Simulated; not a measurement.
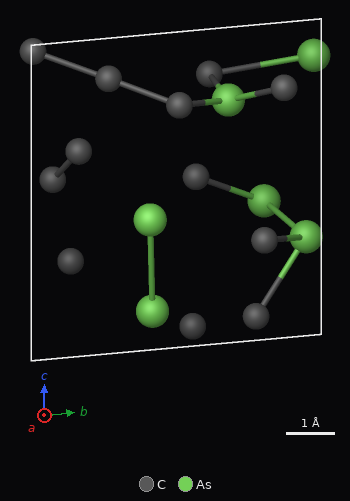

Starting frame of a dynamics run of an amorphous cell of composition AsC₂ (18 atoms in the cell). A ball-and-stick model of the simulation cell, seen along the a axis. Bonds to atoms that aren't drawn are left out.

These are results of DFT PBE, scalar-relativistic, plane waves, PAW, not measurements.

The input:
```yaml
crystal:
  lattice:
    - [6.226669, -0.086754, -0.024581]
    - [-0.086754, 6.121425, 0.290266]
    - [-0.024581, 0.290266, 6.626353]
  atoms:
    - { symbol: C, position: [0.6964873471, 0.0023106793, 0.9761231876] }
    - { symbol: C, position: [0.3391974606, 0.0703744549, 0.564026975] }
    - { symbol: C, position: [0.0701639808, 0.1321200052, 0.3001890915] }
    - { symbol: C, position: [0.7297937086, 0.80008739, 0.3105994908] }
    - { symbol: C, position: [0.5493314427, 0.1598144294, 0.6459908804] }
    - { symbol: C, position: [0.4433726763, 0.7708614468, 0.0722188923] }
    - { symbol: C, position: [0.8214634579, 0.8674125371, 0.7882682613] }
    - { symbol: C, position: [0.1736712733, 0.609963101, 0.8537930251] }
    - { symbol: C, position: [0.7285175069, 0.262776013, 0.8675903788] }
    - { symbol: C, position: [0.7847323186, 0.506941037, 0.7628991055] }
    - { symbol: C, position: [0.0207079979, 0.5526701148, 0.0589326184] }
    - { symbol: C, position: [0.2183002595, 0.5640447933, 0.5315412526] }
    - { symbol: As, position: [0.6580220015, 0.4140246983, 0.1182208032] }
    - { symbol: As, position: [0.4133584524, 0.9436049814, 0.309844397] }
    - { symbol: As, position: [0.927013215, 0.4061460009, 0.4082453922] }
    - { symbol: As, position: [0.523405406, 0.6754415586, 0.7657659644] }
    - { symbol: As, position: [0.1095565086, 0.9695223197, 0.8826084154] }
    - { symbol: As, position: [0.0271406979, 0.7985549818, 0.4358032326] }
  symmetry: { detect: false }
basis:
  ecutwfc: 320
  xc_grid: 1
kpoints:
  mp_grid: { grid: [1, 1, 1], shift: [0.25, 0.25, 0.25] }
hamiltonian:
  xc: pbe
scf:
  occupations: { method: fermi_dirac, width: 0.3447 }
  lower_state_search: "off"
  convergence: { dr2_threshold: 1.0e-05 }
output:
  forces: true
  stress: true
md:
  timestep: 2.0
  n_steps: 24
  ensemble: nvt_langevin
  friction: 0.03
  temperature: 4000.0
  initial_velocities: maxwell_boltzmann
  seed: 49057
```

Run as
```bash
dft run input.yaml --threads 2 --pin off --max-ram 5120MiB --backend cpu --events-out ev --progress --plain --runs-dir out
```

What does the trajectory do?

Answer. The mean temperature in the second half is 4603 K (standard deviation 670 K). The potential energy still changes at the end, so equilibrium isn't shown. The potential energy in the second half lies on average 250 meV per atom below the first frame. The mean pressure there is 8.1 GPa. In the second half of the run the atoms are, in the root-mean-square, this far from where they began (common drift taken out): C 0.76 Å, As 0.24 Å. The run lasts only 48 fs, too short to tell vibration from diffusion. Bond changes: one C–C bond breaks at about 14 fs; 2 C–C bonds form between 18 fs and 40 fs; 4 As–C bonds break between 36 fs and 48 fs.

Along the run (each row but the first and the last is the mean over the interval that it begins):

```json
{"time (fs)": "0.0", "potential energy (meV/atom)": "0.0", "T (K)": "3778", "p (GPa)": "-6.2"}
{"time (fs)": "6.0", "potential energy (meV/atom)": "51.7", "T (K)": "3499", "p (GPa)": "-2.3"}
{"time (fs)": "12.0", "potential energy (meV/atom)": "13.7", "T (K)": "3677", "p (GPa)": "5.0"}
{"time (fs)": "18.0", "potential energy (meV/atom)": "-41.5", "T (K)": "3455", "p (GPa)": "12.0"}
{"time (fs)": "24.0", "potential energy (meV/atom)": "-153.2", "T (K)": "4162", "p (GPa)": "12.0"}
{"time (fs)": "30.0", "potential energy (meV/atom)": "-179.6", "T (K)": "4609", "p (GPa)": "6.6"}
{"time (fs)": "36.0", "potential energy (meV/atom)": "-189.8", "T (K)": "3900", "p (GPa)": "3.9"}
{"time (fs)": "42.0", "potential energy (meV/atom)": "-415.4", "T (K)": "5504", "p (GPa)": "7.4"}
{"time (fs)": "48.0", "potential energy (meV/atom)": "-440.0", "T (K)": "5313", "p (GPa)": "15.5"}
```

The paths of the atoms:

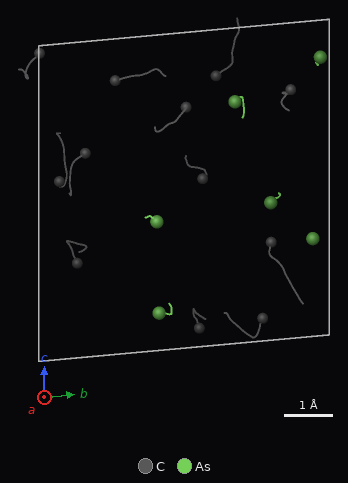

Limits of the set-up: the cutoff lies below the recommended one; the periodic images lie only 6.1 Å apart, so the values are limited by the cell's size.

The run took 29 s on 2 threads of Arm Neoverse V1, with other jobs on the host, peak memory 0.37 GiB.
